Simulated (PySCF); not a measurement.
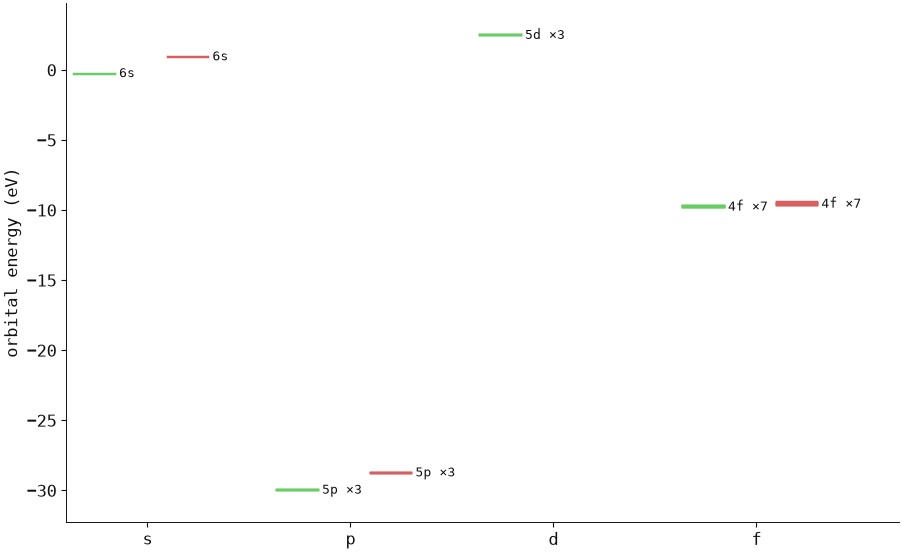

Figure 1. Orbital energies of the mean field, from the top down to −30.0 eV, by angular momentum, α spin at the left of each column and β at the right; ×n counts the orbitals under one label. The highest filled orbital is 5d α at 2.49 eV, the lowest empty one d α at 3.79 eV. A filled level above zero isn't a property of the atom (see the remarks).

# Atomic calculation for Hf⁻

System: Hf⁻, configuration 1s2 2s2 2p6 3s2 3p6 3d10 4s2 4p6 4d10 4f14 5s2 5p6 5d3 6s2, multiplicity 4.
Method: unrestricted r2SCAN, ANO-RCC-VTZP, spin-free X2C-1e, Gaussian nucleus (PySCF).

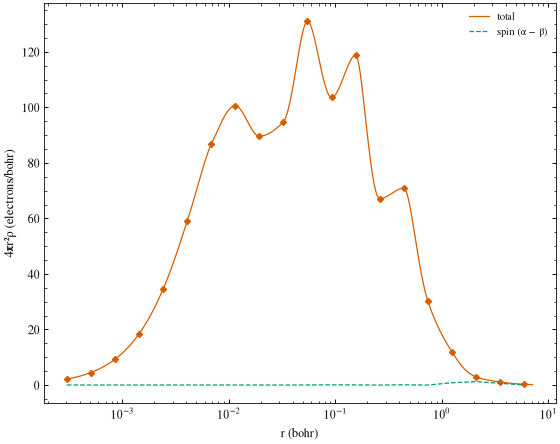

Figure 2. Spherically averaged radial density 4πr²ρ of the mean field and its spin part; markers are the stored points, which are sparse, and the line is a monotone interpolation between them. The largest stored value is 131 electrons/bohr at r = 0.055 bohr. Root-mean-square radii of the shells: 4d 0.577, 4f 0.775, 5s 1.21, 5p 1.44, 5d 2.96, 6s 4.81 bohr. That of 5d and 6s is set by the basis, since the level lies above zero.

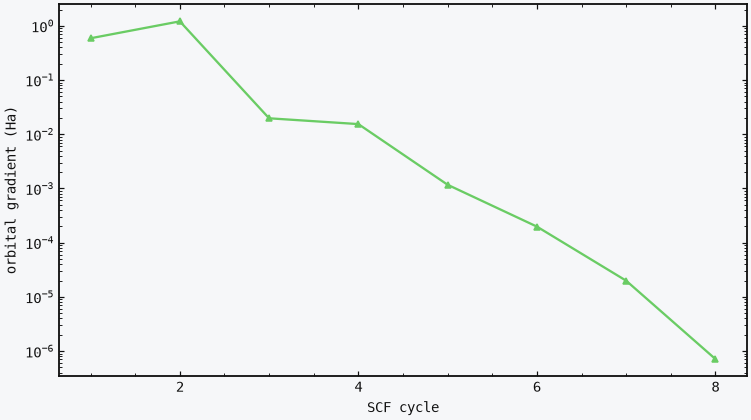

Figure 3. Convergence: orbital gradient against the SCF cycle. The residual comes down, with one marked jump up, by a factor of about 2, at step 2. It goes from 0.59 to 7.1×10⁻⁷ in 8 steps.

These pictures come from the run below.

The input:
```python
from pyscf import gto, scf, dft, mp, cc
import basis_set_exchange as bse
mol = gto.M(atom="Hf 0 0 0", charge=-1, spin=3, symmetry="D2h",
            basis=gto.basis.parse(bse.get_basis("ANO-RCC-VTZP", elements=["Hf"], fmt="nwchem")),
            nucmod="G")
mf = dft.UKS(mol, xc="R2SCAN").sfx2c1e()
mf.irrep_nelec = {'Ag': (10, 10), 'B1g': (3, 2), 'B2g': (3, 2), 'B3g': (3, 2), 'Au': (1, 1), 'B1u': (6, 6), 'B2u': (6, 6), 'B3u': (6, 6)}
mf.kernel()
```

The script is an equivalent of what the driver set up; the driver started from orbitals of its own, so the log can be shorter than this script's would be, and it computed the properties (radii, ⟨L²⟩, response) afterwards. It held the occupations shell by shell, which the script's counts by irreducible representation don't always enforce.

The program's output (extracts):
```
damping factor = 0
level_shift factor = 0
DIIS = <class 'pyscf.scf.diis.CDIIS'>
diis_start_cycle = 1
diis_space = 10
diis_damp = 0
SCF conv_tol = 1e-09
SCF conv_tol_grad = None
number electrons alpha = 38  beta = 35
XC functionals = R2SCAN
    J. W. Furness, A. D. Kaplan, J. Ning, J. P. Perdew, and J. Sun.,  J. Phys. Chem. Lett. 11, 8208-8215 (2020)
    J. W. Furness, A. D. Kaplan, J. Ning, J. P. Perdew, and J. Sun.,  J. Phys. Chem. Lett. 11, 9248-9248 (2020)
    J. W. Furness, A. D. Kaplan, J. Ning, J. P. Perdew, and J. Sun.,  J. Phys. Chem. Lett. 11, 8208-8215 (2020)
    J. W. Furness, A. D. Kaplan, J. Ning, J. P. Perdew, and J. Sun.,  J. Phys. Chem. Lett. 11, 9248-9248 (2020)
cycle= 1 E= -15078.1725470179  delta_E= -0.0133  |g|= 0.59  |ddm|= 0.321
cycle= 2 E= -15078.0829027104  delta_E= 0.0896  |g|= 1.21  |ddm|= 0.275
cycle= 3 E= -15078.1992322925  delta_E= -0.116  |g|= 0.0197  |ddm|= 0.214
cycle= 4 E= -15078.1994550161  delta_E= -0.000223  |g|= 0.0154  |ddm|= 0.0453
cycle= 5 E= -15078.1995344241  delta_E= -7.94e-05  |g|= 0.00117  |ddm|= 0.0126
cycle= 6 E= -15078.1995361883  delta_E= -1.76e-06  |g|= 0.000198  |ddm|= 0.00433
cycle= 7 E= -15078.1995363261  delta_E= -1.38e-07  |g|= 1.99e-05  |ddm|= 0.00158
cycle= 8 E= -15078.1995363268  delta_E= -6.64e-10  |g|= 7.14e-07  |ddm|= 8.37e-05
converged SCF energy = -15078.1995363268  <S^2> = 3.8484709  2S+1 = 4.0489361
```

Key numbers:

```tsv
quantity	value
outcome	converged; a filled orbital lies above zero
total energy	−15078.1995 hartree
⟨S²⟩	3.848
⟨L²⟩	12.01
SCF iterations	8
hardware	1 CPU thread, shared host
CPU time	14 s (integrals apart)
```

Remarks:

The highest filled orbital (5d, 2.49 eV) lies above zero. That is common for anions, where the functional's self-interaction leaves the outer electrons unbound; only the finite basis holds them, so such levels depend on it. Radii and densities are those of the two-component orbitals, without the picture-change correction, so the innermost s shells come out slightly too small (about 1 % for 1s near Z = 40, more for heavier atoms).
